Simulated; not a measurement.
**SiB5P5C (zincblende [110] superlattice): band gap by G0W0 on PBEsol**

Aim: the quasiparticle gap of SiB5P5C (zincblende [110] superlattice), starting from PBEsol.

Main program and level: unnamed code; PBEsol, then G0W0 on it, plane waves, PAW.

**1. Set-up**

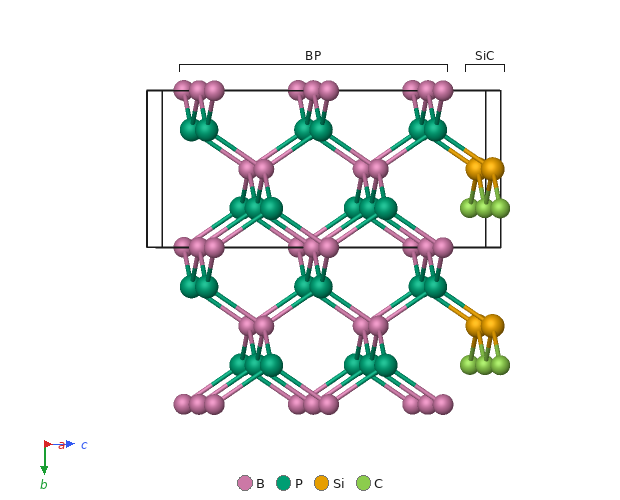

The starting structure, seen from the side, with the c axis across the page (boron pink, phosphorus teal, silicon orange, carbon green). 2×2×1 cells are drawn. Some periodic images of atoms are drawn too.

The cell holds 12 atoms: 5 B, 5 P, 1 Si and 1 C. Its edges and angles: a = 3.145 Å, b = 4.448 Å, c = 9.694 Å, α = 90.0°, β = 90.0°, γ = 90.0°. It derives from BP. Regions: BP, 10 atoms (5 B and 5 P); SiC, 2 atoms (1 Si and 1 C). The structure's axis is c.

The start is a generated structure, not a measured one.

The logs state that the PAW files were generated under PBE.

**2. Relaxing the structure**

The structure is relaxed first.

This step: DFT, PBEsol, plane waves, PAW; PAW set soft_1.

input.yaml

```yaml
crystal:
  lattice:
    - [3.1452109627, 0.0, 0.0]
    - [0.0, 4.448, 0.0]
    - [0.0, 0.0, 9.6940543453]
  atoms:
    - { symbol: B, position: [0.0, 0.0, 0.0778626596] }
    - { symbol: P, position: [0.5, 0.25, 0.0778626596] }
    - { symbol: B, position: [0.5, 0.5, 0.2467175958] }
    - { symbol: P, position: [0.0, 0.75, 0.2467175958] }
    - { symbol: B, position: [0.0, 0.0, 0.4155725319] }
    - { symbol: P, position: [0.5, 0.25, 0.4155725319] }
    - { symbol: B, position: [0.5, 0.5, 0.5844274681] }
    - { symbol: P, position: [0.0, 0.75, 0.5844274681] }
    - { symbol: B, position: [0.0, 0.0, 0.7532824042] }
    - { symbol: P, position: [0.5, 0.25, 0.7532824042] }
    - { symbol: Si, position: [0.5, 0.5, 0.9221373404] }
    - { symbol: C, position: [0.0, 0.75, 0.9221373404] }
kpoints:
  mp_grid: { grid: [6, 6, 2] }
hamiltonian:
  xc: pbesol
  pseudopotentials: { kind: paw, paw: { folder: soft_1 }, xc_functional: pbe }
scf:
  occupations: { method: fermi_dirac, width: 0.02 }
relax:
  f_tol: 0.015
  max_steps: 100
  cell: {}
```

Run with:

```bash
$ dft run input.yaml --threads 4 --pin off --max-ram 17510MiB --backend cpu --events-out ev --progress --plain --runs-dir out
```

Numbers of over 12 decimals in the logs are rounded to 6 here.

The log of the run:

```text
Engine: dft, aarch64-unknown-linux-gnu
Pseudopotentials: kind: paw
Pseudopotential: B, paw, valence charge 3, recommended cutoff 420 eV (normal), soft_1/B.paw
Pseudopotential: P, paw, valence charge 5, recommended cutoff 420 eV (normal), soft_1/P.paw
Pseudopotential: Si, paw, valence charge 4, recommended cutoff 420 eV (normal), soft_1/Si.paw
Pseudopotential: C, paw, valence charge 4, recommended cutoff 420 eV (normal), soft_1/C.paw
Functional definition: PBEsol
  exchange = pbesol_x
  correlation = pbesol_c
Crystal: 12 atoms, lattice volume = 135.619 Å³
Basis set: ecut = 420 eV, 2665 PW (Γ), exchange–correlation on 48×60×144 points (8 copies of the dense FFT grid, shifted against one another)
Bands: 36, of which v1, the nominal top of the filled ones, is band 24 counted from 1 (23 counted from 0)
Symmetry: 2 space group operations
Space group: Pm (ITA 6), of the structure as read, at distance tolerance 5.1e-5 Å
k-points: 32 of 72 (time reversal used)
Non-local potential: B, projectors of the file, l = 0: 2, l = 1: 2, l = 2: 1
Non-local potential: P, projectors of the file, l = 0: 2, l = 1: 2, l = 2: 1
Non-local potential: Si, projectors of the file, l = 0: 2, l = 1: 2, l = 2: 1
Non-local potential: C, projectors of the file, l = 0: 2, l = 1: 2, l = 2: 1
PAW form: soft (Blöchl's): semilocal exchange-correlation on the pseudo side does not see the compensation charge
PAW frozen core: B, regenerated for the run's functional, and the local potential with it (the file was generated under x = pbe(κ = 0.804, μ = 0.219515), c = pbe(β = 0.066725))
PAW frozen core: P, regenerated for the run's functional, and the local potential with it (the file was generated under x = pbe(κ = 0.804, μ = 0.219515), c = pbe(β = 0.066725))
PAW frozen core: Si, regenerated for the run's functional, and the local potential with it (the file was generated under x = pbe(κ = 0.804, μ = 0.219515), c = pbe(β = 0.066725))
PAW frozen core: C, regenerated for the run's functional, and the local potential with it (the file was generated under x = pbe(κ = 0.804, μ = 0.219515), c = pbe(β = 0.066725))
PAW one-centre angular grid: B, 110 points (default); XC on 64 Gauss nodes
PAW one-centre angular grid: P, 110 points (default); XC on 64 Gauss nodes
PAW one-centre angular grid: Si, 110 points (default); XC on 64 Gauss nodes
PAW one-centre angular grid: C, 110 points (default); XC on 64 Gauss nodes
Initial density: superposition of atomic densities (chi_scale 0.1, normalization cell, long waves kept (reshape's long-wave potential 0.18 eV rms))
Initial wavefunctions: pseudopotential atomic-orbital guess
Functional: x = pbesol(κ = 0.804, μ = 0.123457), c = pbesol(β = 0.046)
SCF iter   1: F=—  HF=-5336.632312 eV  |F-HF|=—  |Δ(HF+E_count)|=         —  Δρ=8.95e-2  dr2=1.12e1  ethr=3.10e-3  ⟨swp⟩=8.0  Hψ=6729  notcnv=0  defer=23
preconditioner: auto → Resta (q_TF=auto, 2.295 Å⁻¹)  ε∞=5.1  [insulator: Δε(μ)=1.498 eV  Ē_g=10.964 eV  σ=0.020 eV  W_gap=1.00  n_scr=22 (ndim 8)  ℏωp=22.1 eV  f_vac=0.000  D(μ)=0.00/eV (n_scr^D=0)  ε∞_Penn≈5.1]
SCF iter   2: F=—  HF=-5333.581111 eV  |F-HF|=—  |Δ(HF+E_count)|=    3.05e0  Δρ=4.29e-2  dr2=2.32e0  ethr=3.10e-3  ⟨swp⟩=3.0  Hψ=2559  notcnv=0  defer=182
SCF iter   3: F=—  HF=-5332.779708 eV  |F-HF|=—  |Δ(HF+E_count)|=   8.01e-1  Δρ=8.58e-3  dr2=1.22e-1  ethr=3.10e-3  ⟨swp⟩=2.3  Hψ=1808  notcnv=0  defer=182
SCF iter   4: F=—  HF=-5332.760551 eV  |F-HF|=—  |Δ(HF+E_count)|=   1.92e-2  Δρ=2.90e-3  dr2=1.34e-2  ethr=2.54e-4  ⟨swp⟩=2.9  Hψ=1919  notcnv=0  defer=182
SCF iter   5: F=—  HF=-5332.760656 eV  |F-HF|=—  |Δ(HF+E_count)|=   1.04e-4  Δρ=1.05e-3  dr2=1.11e-3  ethr=2.79e-5  ⟨swp⟩=3.1  Hψ=2038  notcnv=0  defer=177
SCF iter   6: F=—  HF=-5332.761287 eV  |F-HF|=—  |Δ(HF+E_count)|=   6.31e-4  Δρ=1.80e-4  dr2=6.69e-5  ethr=2.31e-6  ⟨swp⟩=2.7  Hψ=1839  notcnv=0  defer=177
SCF iter   7: F=—  HF=-5332.761272 eV  |F-HF|=—  |Δ(HF+E_count)|=   1.48e-5  Δρ=3.12e-5  dr2=1.21e-6  ethr=1.39e-7  ⟨swp⟩=2.7  Hψ=1717  notcnv=0  defer=177
SCF iter   8: F=-5332.761273 eV  HF=-5332.761273 eV  |F-HF|=1.83e-8  |Δ(HF+E_count)|=   7.53e-7  Δρ=6.11e-6  dr2=5.41e-8  ethr=2.08e-10  ⟨swp⟩=5.9  Hψ=4244  notcnv=0
SCF 1 converged in 8 iterations: F = -5332.761273 eV  dr2 = 5.41e-8
  greatest PAW one-centre occupation: 0.781 electrons in one spin orbital (limit 2), on the P atom at site 1 (counted from 0), in its partial waves of l = 0
relax step   1: F+E_penalty+E_count = -5332.76127280 eV  Δ(F+E_penalty+E_count) = +0.000e0 eV  max|allowed force component| = 1.048e1 eV/Å  Δτ_max = 0.0000 Å  P = +9.080 GPa  Ω = 135.619 Å³  (8 SCF iters, dr2 threshold 1.00e-7 eV, accepted)
[... from here on, the SCF cycles and remarks between the steps are left out ...]
relax step   2: F+E_penalty+E_count = -5335.27907623 eV  Δ(F+E_penalty+E_count) = -2.518e0 eV  max|allowed force component| = 1.935e0 eV/Å  Δτ_max = 0.1962 Å  P = +0.730 GPa  Ω = 137.484 Å³  energy of the carried Pulay correction = -9.546e-4 eV  (7 SCF iters, dr2 threshold 1.20e-6 eV, accepted)
relax step   3: F+E_penalty+E_count = -5335.59961863 eV  Δ(F+E_penalty+E_count) = -3.205e-1 eV  max|allowed force component| = 3.198e-1 eV/Å  Δτ_max = 0.1318 Å  P = -1.500 GPa  Ω = 138.789 Å³  energy of the carried Pulay correction = -1.615e-3 eV  (6 SCF iters, dr2 threshold 1.20e-6 eV, accepted)
relax step   4: F+E_penalty+E_count = -5335.63384639 eV  Δ(F+E_penalty+E_count) = -3.423e-2 eV  max|allowed force component| = 7.747e-2 eV/Å  Δτ_max = 0.0271 Å  P = -0.301 GPa  Ω = 137.866 Å³  energy of the carried Pulay correction = -1.149e-3 eV  (5 SCF iters, dr2 threshold 1.20e-6 eV, accepted)
relax step   5: F+E_penalty+E_count = -5335.63473356 eV  Δ(F+E_penalty+E_count) = -8.872e-4 eV  max|allowed force component| = 3.313e-2 eV/Å  Δτ_max = 0.0049 Å  P = -0.056 GPa  Ω = 137.671 Å³  energy of the carried Pulay correction = -1.050e-3 eV  (4 SCF iters, dr2 threshold 5.78e-7 eV, accepted)
relax step   6: F+E_penalty+E_count = -5335.63485619 eV  Δ(F+E_penalty+E_count) = -1.226e-4 eV  max|allowed force component| = 1.786e-2 eV/Å  Δτ_max = 0.0027 Å  P = +0.006 GPa  Ω = 137.622 Å³  energy of the carried Pulay correction = -1.025e-3 eV  (4 SCF iters, dr2 threshold 6.86e-8 eV, accepted)
relax step   7: F+E_penalty+E_count = -5335.63486522 eV  Δ(F+E_penalty+E_count) = -9.025e-6 eV  max|allowed force component| = 1.634e-3 eV/Å  Δτ_max = 0.0008 Å  P = +0.003 GPa  Ω = 137.625 Å³  energy of the carried Pulay correction = -1.026e-3 eV  (4 SCF iters, dr2 threshold 1.99e-8 eV, accepted)
relax step   8: F+E_penalty+E_count = -5335.63629598 eV  Δ(F+E_penalty+E_count) = -1.431e-3 eV  max|allowed force component| = 1.557e-3 eV/Å  Δτ_max = 0.0000 Å  P = +0.024 GPa  Ω = 137.625 Å³  stress off target by 3.97e-2 GPa  SCF on the basis re-selected at this cell (its energy is not comparable with the rows above)  (5 SCF iters)
basis re-selected at this cell: Δ(F+E_penalty+E_count) = -1.431e-3 eV, ΔP = +0.021 GPa vs the last step (what re-selecting the basis moved, of the pressure what is left beyond the Pulay correction that the steps carried, after the strain that the cell walked since its last selection, with what the two solves' SCF thresholds leave and, on support functions, any second-order correction that the steps lacked; it is no measure of the basis error at this ecutwfc). The dense FFT grid was sized anew with the basis: this SCF ran on 24×32×64 points, the steps before it on 24×30×72, so part of this shift can come from that change (see relax.cell in the input reference). [rest of the remark cut]
SCF converged after 5 iterations
Free energy (F): -5335.636296 eV
Harris-Foulkes:  -5335.636296 eV  (|F-HF|=2.09e-11)
Internal energy: -5335.636296 eV  (E = F + TS)
E sigma→0 (E₀):  -5335.636296 eV
Fermi energy:    9.970437 eV
--- Per-component energies (eV) ---
  E_band       = 136.435454
  E_kinetic    = 733.283742
  E_local      = -410.271094  (includes V_loc(G=0)·N_el)
  E_nonlocal   = 246.623845
  E_hartree    = 120.170508
  E_xc         = -634.024867
  E_vxc        = -613.281971  (∫ρ·V_xc dr)
  E_paw        = -3684.705631  (= ΣΔE_a)
  E_vpaw       = -60.260132  (= ΣTr[D̂ρ^β])
  E_aug_tail   = 0.000083  (compensation charges beyond the density's cutoff)
  E_ewald      = -1707.069579
  E_core_change = 0.356696  (= ΣΔE_core)
  E_smearing   = -0.000000  (= −TS)
  E_closure    = 0.000000  (closes the sum)
  Σ components = -5335.636296   (vs F -5335.636296, Δ=0.00e0)
--- Forces (eV/Å), atoms counted from 1 ---
  atom   1  B      0.00000000     0.00084437    -0.00036855
  atom   2  P      0.00000000    -0.00029808     0.00066127
  atom   3  B      0.00000000     0.00033702    -0.00004104
  atom   4  P      0.00000000    -0.00076356     0.00030974
  atom   5  B      0.00000000     0.00025288    -0.00001162
  atom   6  P      0.00000000    -0.00013352     0.00000080
  atom   7  B      0.00000000     0.00034444     0.00004705
  atom   8  P      0.00000000    -0.00083866    -0.00019113
  atom   9  B      0.00000000     0.00081630     0.00044031
  atom  10  P      0.00000000    -0.00041234    -0.00065039
  atom  11  Si     0.00000000     0.00140917    -0.00005945
  atom  12  C      0.00000000    -0.00155729    -0.00013683
  max |Σ_I F_I| component: 7.17e-7 eV/Å
--- Stress (GPa, compression-positive) ---
        0.039705      -0.000000      -0.000000
       -0.000000       0.033890       0.000906
       -0.000000       0.000906      -0.002568
  P = ⅓ Tr σ = 0.0237 GPa (0.237 kbar)
--- Relaxed structure (7 steps of the walk, 7 accepted, 1 SCFs on fresh bases) ---
  F+E_penalty+E_count = -5335.63629598 eV   max|allowed force component| = 1.557e-3 eV/Å   (the final SCF, on the basis selected at the relaxed cell)
  cell:  # Å, volume = 137.6246 Å³
    - [3.182996, 0, -5.570297539287921e-19]
    - [0, 4.521739, -1.0224189028111004e-5]
    - [-1.7168567611437053e-18, -2.2282788685955046e-5, 9.562132]
  atoms:
    - { symbol: B, position: [-3.485144871757255e-18, -0.015579, 0.067678] }
    - { symbol: P, position: [0.5, 0.236900, 0.088610] }
    - { symbol: B, position: [0.5, 0.489032, 0.252128] }
    - { symbol: P, position: [-2.6643171384448387e-19, 0.740600, 0.245939] }
    - { symbol: B, position: [3.7430841630195627e-19, -0.00924366, 0.416666] }
    - { symbol: P, position: [0.5, 0.241096, 0.416666] }
    - { symbol: B, position: [0.5, 0.489033, 0.581205] }
    - { symbol: P, position: [1.0149255719991073e-18, 0.740602, 0.587393] }
    - { symbol: B, position: [4.2339798425135535e-18, -0.015578, 0.765656] }
    - { symbol: P, position: [0.5, 0.236902, 0.744724] }
    - { symbol: Si, position: [0.5, 0.569323, 0.916667] }
    - { symbol: C, position: [-1.8718295813034548e-18, 0.796913, 0.916667] }
```

Wall time 26 s (4 threads of Arm Neoverse V1, shared host); peak memory 0.47 GiB; 99 s of CPU time.

Step by step:

| step | energy less that of the first step (eV) | largest force component (eV/Å) | pressure (GPa) | volume (Å³) |
| --- | --- | --- | --- | --- |
| 1 | 0.0000 | 10.4764 | 9.08 | 135.62 |
| 2 | -2.5178 | 1.9347 | 0.73 | 137.48 |
| 3 | -2.8383 | 0.3198 | -1.50 | 138.79 |
| 4 | -2.8726 | 0.0775 | -0.30 | 137.87 |
| 5 | -2.8735 | 0.0331 | -0.06 | 137.67 |
| 6 | -2.8736 | 0.0179 | 0.01 | 137.62 |
| 7 | -2.8736 | 0.0016 | 0.00 | 137.62 |
| 8* | -2.8750 | 0.0016 | 0.02 | 137.62 |

Relaxation steps marked * repeat the geometry before them on a plane-wave basis chosen anew for their cell, so energy and pressure can jump there.

Forces are held to the 2 operations that the run works with; a distortion that breaks them can't arise in this run.

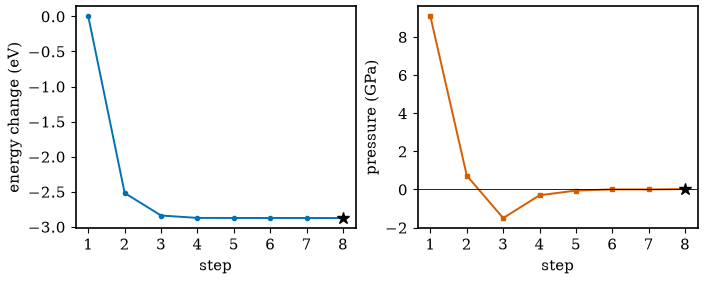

Energy and pressure along the relaxation. Stars mark steps on a basis chosen anew.

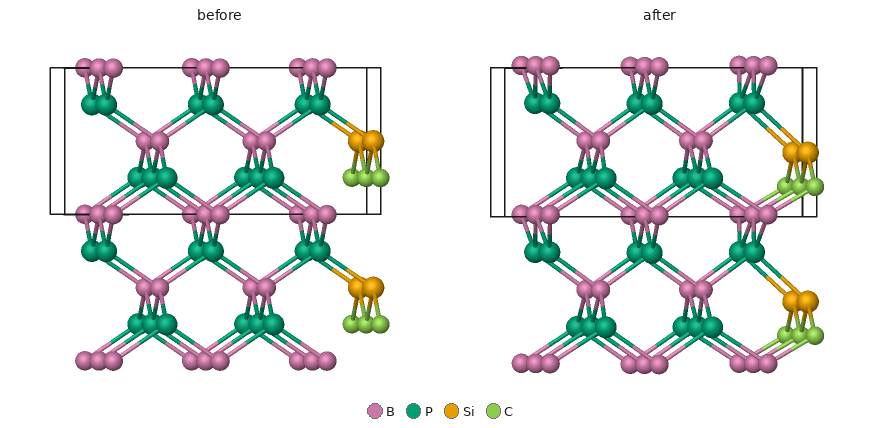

Before and after, at one scale.

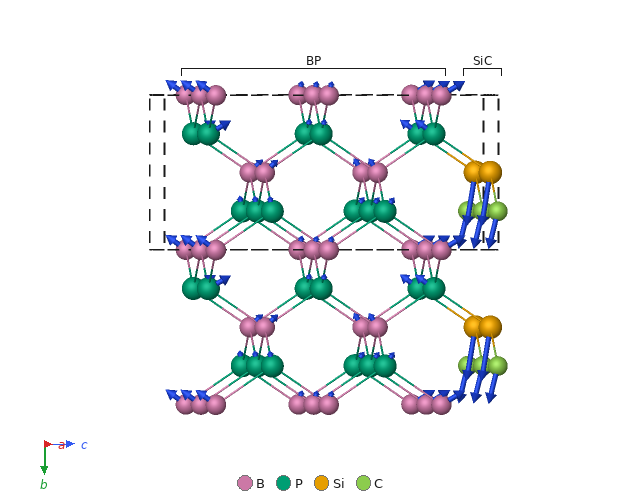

Displacements in the relaxation, exaggerated, measured against the changing cell; the longest in the cell stands for 0.32 Å. 2×2×1 cells are drawn. Some periodic images of atoms are drawn too.

| cell as run | before | after | change |
| --- | --- | --- | --- |
| a (Å) | 3.145 | 3.183 | +1.2 % |
| b (Å) | 4.448 | 4.522 | +1.7 % |
| c (Å) | 9.694 | 9.562 | -1.4 % |
| volume (Å³/atom) | 11.30 | 11.47 | +1.5 % |

The atoms that moved most (Å, as changes of fractional coordinates times the final cell):

| atom | dx | dy | dz | length |
| --- | --- | --- | --- | --- |
| Si11 | 0.000 | 0.313 | -0.052 | 0.318 |
| C12 | 0.000 | 0.212 | -0.052 | 0.218 |
| B9 | 0.000 | -0.070 | 0.118 | 0.138 |
| B1 | 0.000 | -0.070 | -0.097 | 0.120 |
| P2 | 0.000 | -0.059 | 0.103 | 0.119 |
| P10 | 0.000 | -0.059 | -0.082 | 0.101 |
| B3 | 0.000 | -0.050 | 0.052 | 0.072 |
| B7 | 0.000 | -0.050 | -0.031 | 0.058 |

[end of part 1 of 3]

[Paths, hosts, dates, memory and timing lines, banners, echoed tables and standing remarks are left out of the program output.]

[Logs are printed without paths, hosts, clocks, repeated set-up lines and the standing remarks that a program may print on its own settings, such as how far it seeks lower states.]

[Runs of the session that timed out or met a known fault of the program may be left out.]

[Cells called generated may have been cut or substituted from an entry of the Crystallography Open Database or the Materials Project.]

[Hosts, paths, dates, database ids (printed as entryN), source tags and the programs' standing remarks are cut or masked in the printed files.]

[Where an RPA ε∞ is given, it is that of the G0W0 mesh and is not shown converged in it. Names of k-points follow the symmetry that the program found, which can be lower than the space group named. Band edges on a path are those of the sampled points; other points can move an edge, and change direct to indirect where valleys lie close.]

[Hybrid gaps are those of their k-mesh and are not shown converged in it.]
